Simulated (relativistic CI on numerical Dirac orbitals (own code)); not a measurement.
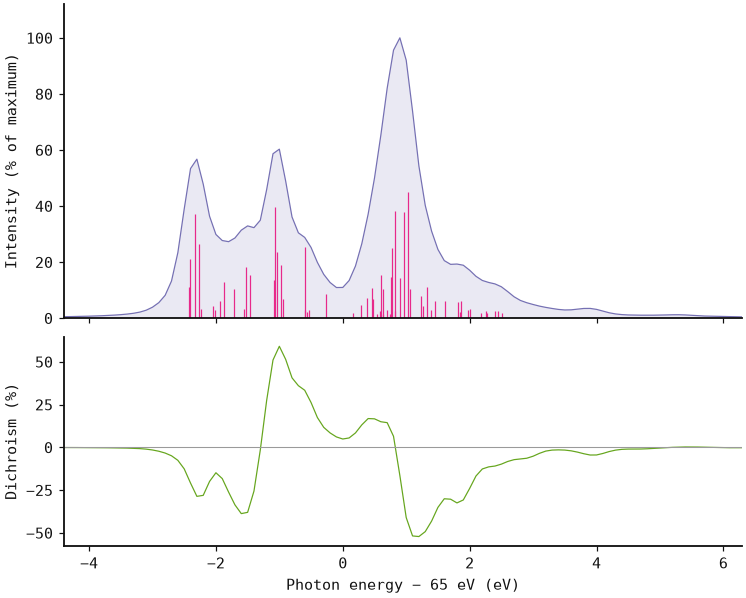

N₆,₇ X-ray absorption of Ir⁴⁺ (iridium, Z = 77), [Xe] 4f¹⁴ 5d⁵, in a field of Td symmetry with 10Dq = −37,000 cm⁻¹. Sticks are the strongest transitions, on a scale of their own. Multiplet model: relativistic Dirac–Coulomb–Breit theory, one configuration a step, Slater integrals scaled by 0.8, 300 K, Voigt broadening (Lorentzian 0.18 eV, Gaussian 0.3 eV full widths), computed with a radial Dirac CI code. Dichroism is for the ground state at zero temperature, magnetised by an exchange field of 10 meV on Sz.

**What does the spectrum show?**

The main maxima lie at 62.7 eV (57), 63.5 eV (33), 64.0 eV (60) and 65.9 eV (100), heights in % of the largest; the centroid is at 64.9 eV. The ground state has S = 0.60. The circular dichroism (Δm = −1 less Δm = +1) is largest at 64.0 eV, 59 % of the isotropic maximum. The magnetised ground state has ⟨Lz⟩ = 1.11 and ⟨Sz⟩ = −0.47.

Note: free-ion energies, so absolute edge positions are off by a few eV from solids.
